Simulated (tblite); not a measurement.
**Run report: C$_{4}$H$_{10}$Si (charge +1), geometry relaxation (part 1 of 4)**

C$_{4}$H$_{10}$Si, charge +1, multiplicity 2, computed with GFN2-xTB geometry optimisation, gas phase (tblite 0.8.0).

The run did not end well.

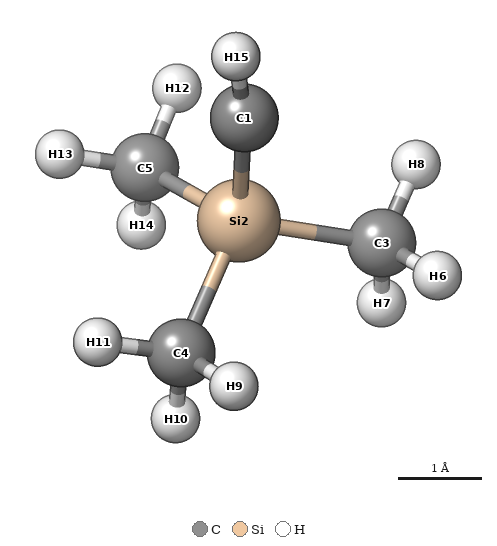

The input geometry (ball-and-stick view, seen at a tilt; atoms are numbered from 1 in the order of the input). Bond lengths as drawn: C–H 1.04 to 1.13 Å and C–Si 1.86 to 1.88 Å.

The input
```
{"job": {"kind": "relax", "xc": "GFN2-xTB", "basis": "xTB"}, "charge": 1, "multiplicity": 2}
C      1.024800    -0.023800    -0.047300
Si    -0.842200     0.010000     0.011400
C     -1.489100    -0.949300    -1.441700
C     -1.379600    -0.802700     1.615400
C     -1.418100     1.783400    -0.002000
H     -1.179500    -1.991000    -1.438400
H     -2.607900    -0.930500    -1.452500
H     -1.152400    -0.479400    -2.382700
H     -1.017700    -1.866700     1.682300
H     -2.485300    -0.823100     1.722000
H     -0.977500    -0.286500     2.501200
H     -1.081900     2.279500    -0.933500
H     -1.032600     2.355100     0.861900
H     -2.507700     1.836200     0.007900
H      2.055700     0.103500    -0.021600
```

The first line tells a small driver script what to run in tblite; the rest is the geometry in Å.

Run as:
```bash
OMP_NUM_THREADS=1 python <driver script> task.json out
```

The program's output
```
step      E/eV     max force
  0    -400.78387    2.589
  1    -401.00077    0.709
  2    -401.02348    0.261
  3    -401.03022    0.217
  4    -401.03701    0.174
  5    -401.04158    0.233
  6    -401.04585    0.203
  7    -401.04878    0.130
  8    -401.05050    0.099
  9    -401.05132    0.072
 10    -401.05180    0.049
 11    -401.05210    0.035
 12    -401.05229    0.037
 13    -401.05244    0.043
 14    -401.05260    0.034
 15    -401.05274    0.029
 16    -401.05287    0.039
 17    -401.05300    0.051
 18    -401.05313    0.045
 19    -401.05323    0.029
 20    -401.05332    0.023
 21    -401.05340    0.035
 22    -401.05349    0.040
 23    -401.05361    0.038
 24    -401.05373    0.035
 25    -401.05383    0.024
 26    -401.05393    0.034
 27    -401.05406    0.047
 28    -401.05422    0.048
 29    -401.05439    0.038
 30    -401.05458    0.042
 31    -401.05477    0.042
 32    -401.05498    0.050
 33    -401.05520    0.058
 34    -401.05541    0.049
 35    -401.05561    0.036
 36    -401.05584    0.049
 37    -401.05622    0.099
 38    -401.05775    0.253
 39    -401.05716    0.739
 40    -401.05829    0.632
 41    -401.05678    0.742
 42    -401.05948    0.601
 43    -401.06150    0.648
 44    -401.07669    2.340
 45    -401.06222    0.794
 46    -401.07780    2.306
 47    -401.06722    0.786
 48    -401.06922    1.214
 49    -401.06844    0.553
 50    -401.06890    1.019
 51    -401.06876    0.852
 52    -401.06910    1.167
 53    -401.07072    1.754
 54    -401.06896    0.964
 55    -401.06855    0.695
 56    -401.06920    1.125
 57    -401.07020    1.521
 58    -401.06894    0.886
 59    -401.06790    0.511
 60    -401.06922    1.036
 61    -401.06977    1.273
 62    -401.06849    0.669
 63    -401.07368    1.886
 64    -401.06851    0.677
 65    -401.06536    0.226
 66    -401.06897    0.828
 67    -401.06928    0.965
 68    -401.07876    2.190
 69    -401.06933    0.979
 70    -401.06893    0.780
 71    -401.07293    1.737
 72    -401.06811    0.535
 73    -401.04166    0.690
 74    -401.06820    0.531
 75    -401.06881    0.665
 76    -401.06979    0.996
 77    -401.07505    1.866
 78    -401.06906    0.750
 79    -401.06631    0.310
 80    -401.06980    0.961
 81    -401.07078    1.242
 82    -401.06693    0.372
 83    -401.07270    1.552
 84    -401.09454    2.663
 85    -401.07248    1.583
 86    -401.07047    1.141
 87    -401.06943    0.754
 88    -401.07672    1.953
 89    -401.06948    0.760
 90    -401.06751    0.393
 91    -401.07020    0.983
 92    -401.07134    1.296
 93    -401.06842    0.510
 94    -401.07431    1.701
 95    -401.06842    0.515
 96    -401.04038    0.714
 97    -401.06853    0.513
 98    -401.06941    0.672
 99    -401.07087    1.060
100    -401.08364    2.276
101    -401.07087    1.079
102    -401.06995    0.800
103    -401.07866    2.014
104    -401.07002    0.799
105    -401.06804    0.433
106    -401.07107    1.077
107    -401.07450    1.634
108    -401.06993    0.750
109    -401.06502    0.174
110    -401.07077    0.955
111    -401.07182    1.210
112    -401.06600    0.243
113    -401.07300    1.400
114    -401.09330    2.521
115    -401.07292    1.424
116    -401.07119    1.043
117    -401.06912    0.532
118    -401.07537    1.658
119    -401.06877    0.483
120    -401.03811    0.757
121    -401.06889    0.479
122    -401.07008    0.657
123    -401.07175    1.046
124    -401.08551    2.266
125    -401.07173    1.063
126    -401.07067    0.789
127    -401.08031    2.007
128    -401.07070    0.786
129    -401.06838    0.405
130    -401.07204    1.104
131    -401.07790    1.814
132    -401.07082    0.803
133    -401.06843    0.400
134    -401.07214    1.123
135    -401.07911    1.895
136    -401.07097    0.838
137    -401.06926    0.494
138    -401.07265    1.225
139    -401.09089    2.419
140    -401.07266    1.281
141    -401.07153    1.002
142    -401.06806    0.363
143    -401.07324    1.339
144    -401.09301    2.369
145    -401.07144    1.270
146    -400.77966    2.785
147    -401.06733    1.670
148    -401.06687    0.838
149    -401.07196    0.849
150    -401.07090    0.646
151    -401.07186    0.843
152    -401.07169    0.822
153    -401.07359    1.094
154    -401.08123    1.730
155    -401.07231    0.752
156    -401.06530    0.145
157    -401.07413    1.006
158    -401.07770    1.346
159    -401.06982    0.426
160    -401.03318    0.895
161    -401.07010    0.433
162    -401.07306    0.674
163    -401.08578    1.540
164    -401.05625    4.039
165    -401.08446    1.560
166    -401.05321    0.475
167    -401.08332    1.448
168    -401.08963    1.714
169    -401.07285    1.222
170    -401.10341    2.045
171    -401.07753    1.181
172    -401.06313    0.369
173    -401.08160    1.257
174    -401.11415    1.751
175    -401.08129    1.165
176    -401.05820    0.327
177    -401.08393    1.083
178    -401.06539    0.970
179    -401.06806    0.424
180    -401.05801    0.467
181    -401.08491    1.122
182    -401.11764    1.752
183    -401.08578    1.167
184    -401.06573    0.297
185    -401.08583    1.131
186    -401.12019    1.586
187    -401.08608    1.111
188    -401.06134    0.476
189    -401.08408    1.019
190    -401.12162    1.398
191    -401.08560    1.067
192    -401.06432    0.382
193    -401.08638    1.100
194    -401.12436    1.420
195    -401.08622    1.082
196    -401.06280    0.332
197    -401.08689    1.088
198    -401.12861    1.433
199    -401.08617    1.079
200    -401.05731    0.378
201    -401.08788    1.093
202    -401.13791    1.435
203    -401.08561    1.090
204    -401.03303    0.538
205    -401.08816    1.111
206    -401.13216    1.507
207    -401.07993    1.061
208    -401.11787    1.375
209    -401.09236    1.205
210    -401.07982    0.588
211    -401.10171    1.318
212    -401.14367    1.567
213    -401.09958    1.152
214    -401.08347    0.712
215    -401.02710    0.721
216    -401.08674    0.842
217    -401.09367    1.302
218    -401.10753    2.491
219    -401.12451    5.440
220    -401.10881    2.224
221    -401.08171    0.728
222    -401.10790    2.130
223    -401.13641    4.591
224    -401.10791    2.237
225    -401.09700    1.160
226    -401.11386    2.750
227    -401.09778    1.255
228    -401.05557    0.464
229    -401.10160    1.131
230    -401.12094    2.267
231    -401.16902    4.380
232    -401.12170    2.333
233    -401.09842    1.290
234    -401.13151    2.759
235    -401.18939    4.878
236    -401.13006    2.787
237    -401.10888    1.833
238    -401.06746    0.877
239    -401.10868    1.862
240    -401.12813    3.160
241    -401.10248    1.563
242    -401.11899    3.008
243    -401.15293    4.084
244    -401.12648    3.256
245    -401.13167    3.500
246    -401.10885    2.141
247    -401.12661    3.265
248    -401.11710    2.581
249    -401.13971    4.143
250    -401.11139    2.785
251    -401.03063    1.658
252    -401.09993    2.789
253    -401.08516    2.711
254    -401.15335    1.585
255    -401.24569    2.900
256    -401.38695    4.754
257    -401.40490    7.104
258    -401.31358    6.873
259    -401.39482    7.224
260    -401.35643    6.907
261    -401.38804    7.318
262    -401.38164    7.350
263    -401.44621    6.665
264    -401.40546    3.940
265    -401.49849    5.195
266    -401.51277    5.051
267    -401.52130    4.673
268    -401.52225    3.993
269    -401.52459    4.196
270    -401.52802    3.376
271    -401.53576    3.752
272    -401.54121    3.044
273    -401.54961    3.360
274    -401.56184    3.076
275    -401.58128    3.569
276    -401.57963    2.725
277    -401.60969    3.600
278    -401.62977    3.558
279    -401.65773    2.651
280    -401.74159    3.485
281    -401.95541    3.748
282    -401.65775    3.034
283    -401.51079    2.158
284    -401.71423    3.136
285    -401.89871    3.018
286    -401.91190    3.663
287    -402.12635    3.278
288    -402.49388    3.756
289    -403.02218    3.057
290    -403.28067    3.474
291    -402.96088    3.387
292    -403.69380    2.916
293    -403.85116    2.961
294    -403.94081    2.110
295    -404.06653    2.196
296    -404.20978    2.213
297    -404.34627    2.257
298    -404.42880    2.188
299    -404.49727    2.002
300    -404.55734    1.836
301    -404.60270    1.575
302    -404.64679    1.405
303    -404.69396    0.893
304    -404.74022    0.689
305    -404.77657    0.952
306    -404.81227    1.128
307    -404.84278    0.572
308    -404.87075    0.563
309    -404.89803    0.505
310    -404.91392    0.449
311    -404.93786    0.595
312    -404.96003    0.447
313    -404.97452    0.320
314    -404.98482    0.333
315    -404.98790    0.469
316    -405.00544    0.313
317    -405.01932    0.238
318    -405.03522    0.295
319    -405.04815    0.414
320    -405.05709    0.592
321    -405.06373    1.114
322    -405.08914    0.527
323    -405.10499    0.282
324    -405.12035    0.409
325    -405.13427    0.395
326    -405.14971    0.338
327    -405.16040    0.456
328    -405.16985    0.427
329    -405.17692    0.290
330    -405.18485    0.236
331    -405.19024    0.470
332    -405.19547    0.431
333    -405.20304    0.170
334    -405.20719    0.213
335    -405.21133    0.221
336    -405.21399    0.186
337    -405.21628    0.190
338    -405.21879    0.136
339    -405.22072    0.134
340    -405.22223    0.117
341    -405.22296    0.127
342    -405.22347    0.133
343    -405.22389    0.130
344    -405.22431    0.127
345    -405.22474    0.127
346    -405.22536    0.121
347    -405.22628    0.110
348    -405.22741    0.093
349    -405.22891    0.105
350    -405.23061    0.100
```

Trajectory as extended XYZ (Å, eV, eV/Å), 53 of the 351 frames kept, from step=0 to step=350
```
15
Properties=species:S:1:pos:R:3:forces:R:3 step=0 energy=-400.78387
C     1.0248   -0.0238   -0.0473   -2.5870  -0.0520   0.0760
Si   -0.8422    0.0100    0.0114    1.8180  -0.2290   0.3250
C    -1.4891   -0.9493   -1.4417   -1.0910  -0.3840  -1.5660
C    -1.3796   -0.8027    1.6154   -0.2360  -1.4210   1.6320
C    -1.4181    1.7834   -0.0020    0.0590   1.8000  -0.2690
H    -1.1795   -1.9910   -1.4384    0.0370   0.0840   0.0010
H    -2.6079   -0.9305   -1.4525    0.8620   0.0150   0.0990
H    -1.1524   -0.4794   -2.3827   -0.1480  -0.3230   0.4000
H    -1.0177   -1.8667    1.6823   -0.3740   1.0300  -0.1500
H    -2.4853   -0.8231    1.7220    0.7050   0.0870  -0.2780
H    -0.9775   -0.2865    2.5012   -0.1430  -0.1330  -0.4360
H    -1.0819    2.2795   -0.9335   -0.1390  -0.1650   0.5770
H    -1.0326    2.3551    0.8619   -0.1940  -0.2980  -0.5010
H    -2.5077    1.8362    0.0079    0.1100  -0.1420   0.0760
H     2.0557    0.1035   -0.0216    1.3220   0.1300   0.0140
15
Properties=species:S:1:pos:R:3:forces:R:3 step=7 energy=-401.04878
C     0.9810    0.0016   -0.0289    0.0150   0.0530   0.0180
Si   -0.8136   -0.0082    0.0315   -0.0390   0.0670  -0.0830
C    -1.5065   -0.9643   -1.4876   -0.0080  -0.0150  -0.0180
C    -1.3736   -0.8410    1.6738   -0.0120  -0.0130  -0.0140
C    -1.4130    1.8327   -0.0166    0.0210   0.0110   0.0180
H    -1.1789   -1.9991   -1.4582   -0.0290   0.0380  -0.0300
H    -2.5939   -0.9273   -1.4470    0.0680  -0.0150  -0.0270
H    -1.1623   -0.5055   -2.4098   -0.0390  -0.0440   0.0350
H    -1.0312   -1.8714    1.6992   -0.0210   0.0780   0.0850
H    -2.4619   -0.8199    1.6960    0.0690  -0.0130   0.0550
H    -0.9762   -0.2910    2.5223   -0.0520  -0.1170  -0.0230
H    -1.0760    2.3211   -0.9256   -0.0490  -0.0290   0.0540
H    -1.0345    2.3749    0.8435   -0.0070  -0.0050  -0.0330
H    -2.5014    1.8183    0.0168    0.0890   0.0170  -0.0350
H     2.0511    0.0939   -0.0272   -0.0070  -0.0130  -0.0050
15
Properties=species:S:1:pos:R:3:forces:R:3 step=13 energy=-401.05244
C     0.9784    0.0172   -0.0228   -0.0040   0.0230   0.0020
Si   -0.8163   -0.0056    0.0259   -0.0420  -0.0070   0.0000
C    -1.5060   -0.9666   -1.4916   -0.0060  -0.0010  -0.0070
C    -1.3720   -0.8419    1.6720   -0.0080  -0.0110   0.0230
C    -1.4081    1.8361   -0.0153    0.0010   0.0010  -0.0030
H    -1.1813   -2.0011   -1.4653   -0.0010   0.0050  -0.0010
H    -2.5918   -0.9304   -1.4517    0.0030  -0.0110  -0.0110
H    -1.1675   -0.5127   -2.4167   -0.0020  -0.0030   0.0010
H    -1.0316   -1.8703    1.7139    0.0070  -0.0040  -0.0170
H    -2.4580   -0.8220    1.7025   -0.0080  -0.0070   0.0090
H    -0.9802   -0.3052    2.5283    0.0080   0.0150   0.0010
H    -1.0790    2.3261   -0.9244    0.0110  -0.0100   0.0030
H    -1.0317    2.3808    0.8430    0.0050  -0.0100  -0.0070
H    -2.4944    1.8206    0.0128    0.0050   0.0170   0.0040
H     2.0487    0.0897   -0.0283    0.0330   0.0020   0.0020
15
Properties=species:S:1:pos:R:3:forces:R:3 step=20 energy=-401.05332
C     0.9736    0.0361   -0.0193   -0.0190  -0.0110   0.0000
Si   -0.8230   -0.0090    0.0262   -0.0210  -0.0090   0.0000
C    -1.5081   -0.9680   -1.4947   -0.0020  -0.0060  -0.0060
C    -1.3739   -0.8437    1.6764    0.0060   0.0030  -0.0110
C    -1.4059    1.8357   -0.0158    0.0020   0.0150   0.0010
H    -1.1811   -2.0016   -1.4684    0.0090  -0.0090   0.0020
H    -2.5942   -0.9380   -1.4612   -0.0050   0.0040   0.0060
H    -1.1692   -0.5149   -2.4198    0.0070   0.0090  -0.0010
H    -1.0286   -1.8708    1.7113    0.0040   0.0010   0.0080
H    -2.4600   -0.8289    1.7138    0.0030   0.0010  -0.0010
H    -0.9786   -0.3043    2.5298    0.0030  -0.0050   0.0000
H    -1.0715    2.3217   -0.9245    0.0100  -0.0030  -0.0120
H    -1.0251    2.3777    0.8413    0.0160   0.0010   0.0120
H    -2.4917    1.8330    0.0134   -0.0050  -0.0070  -0.0030
H     2.0463    0.0898   -0.0264   -0.0080   0.0150   0.0040
15
Properties=species:S:1:pos:R:3:forces:R:3 step=27 energy=-401.05406
C     0.9564    0.0430   -0.0168    0.0040  -0.0160  -0.0030
Si   -0.8404   -0.0136    0.0242    0.0320  -0.0220   0.0260
C    -1.5112   -0.9721   -1.4999    0.0020   0.0100   0.0120
C    -1.3741   -0.8463    1.6797    0.0070   0.0090  -0.0190
C    -1.3996    1.8384   -0.0162    0.0080  -0.0110  -0.0030
H    -1.1768   -2.0035   -1.4726   -0.0070  -0.0050  -0.0090
H    -2.5972   -0.9460   -1.4703   -0.0130  -0.0130  -0.0160
H    -1.1677   -0.5132   -2.4205   -0.0060  -0.0030  -0.0110
H    -1.0223   -1.8711    1.7136   -0.0050  -0.0070   0.0070
H    -2.4596   -0.8361    1.7252   -0.0060  -0.0070   0.0090
H    -0.9738   -0.3048    2.5293   -0.0030   0.0020   0.0040
H    -1.0583    2.3155   -0.9268   -0.0010   0.0190  -0.0030
H    -1.0098    2.3736    0.8413   -0.0010   0.0120  -0.0010
H    -2.4853    1.8448    0.0128   -0.0050   0.0130   0.0020
H     2.0287    0.1064   -0.0207   -0.0070   0.0210   0.0050
15
Properties=species:S:1:pos:R:3:forces:R:3 step=34 energy=-401.05541
C     0.9311    0.0417   -0.0153    0.0080   0.0260  -0.0060
Si   -0.8672   -0.0331    0.0254    0.0270   0.0290  -0.0280
C    -1.5224   -0.9798   -1.5104   -0.0050  -0.0050  -0.0020
C    -1.3764   -0.8547    1.6889   -0.0120  -0.0060   0.0120
C    -1.3794    1.8428   -0.0193    0.0150  -0.0160   0.0010
H    -1.1758   -2.0077   -1.4899   -0.0060  -0.0080  -0.0010
H    -2.6091   -0.9733   -1.5024   -0.0100   0.0100   0.0140
H    -1.1726   -0.5124   -2.4250   -0.0070   0.0060  -0.0010
H    -1.0158   -1.8764    1.7276    0.0000  -0.0170  -0.0010
H    -2.4603   -0.8574    1.7574   -0.0260   0.0040  -0.0070
H    -0.9678   -0.3057    2.5299    0.0000   0.0100   0.0110
H    -1.0309    2.3140   -0.9306    0.0060  -0.0160   0.0020
H    -0.9773    2.3715    0.8367    0.0060  -0.0110  -0.0010
H    -2.4651    1.8753    0.0124    0.0190  -0.0290   0.0000
H     1.9980    0.1700   -0.0031   -0.0140   0.0210   0.0040
15
Properties=species:S:1:pos:R:3:forces:R:3 step=40 energy=-401.05829
C     0.8756    0.0901   -0.0188    0.1430   0.1640  -0.0140
Si   -0.9166   -0.0754    0.0052   -0.1660  -0.5060   0.3400
C    -1.5640   -1.0077   -1.5419    0.0210   0.0760   0.0500
C    -1.3922   -0.8786    1.7193   -0.0400   0.0470  -0.1290
C    -1.3047    1.8409   -0.0290    0.1020   0.0230   0.0100
H    -1.1842   -2.0293   -1.5408   -0.0930   0.1280   0.0010
H    -2.6544   -1.0316   -1.5681    0.1380   0.0000   0.0550
H    -1.2036   -0.5062   -2.4388   -0.0630  -0.0750   0.0290
H    -1.0151   -1.9015    1.7658   -0.0130   0.2230  -0.0260
H    -2.4784   -0.9155    1.8366    0.1980   0.0900  -0.1050
H    -0.9660   -0.3013    2.5426   -0.0860  -0.1370  -0.1870
H    -0.9371    2.2909   -0.9418   -0.0400   0.0050  -0.0290
H    -0.8758    2.3521    0.8226    0.0180  -0.0120   0.0380
H    -2.3880    1.9093    0.0166    0.0390  -0.0390  -0.0360
H     1.9134    0.3787    0.0529   -0.1580   0.0140   0.0040
```

Time and hardware: the GFN2-xTB geometry optimisation behind this (15 atoms in its input) lasted 1.8 s of wall time on one thread of Arm Neoverse V2. The host was shared, so the time is rough.
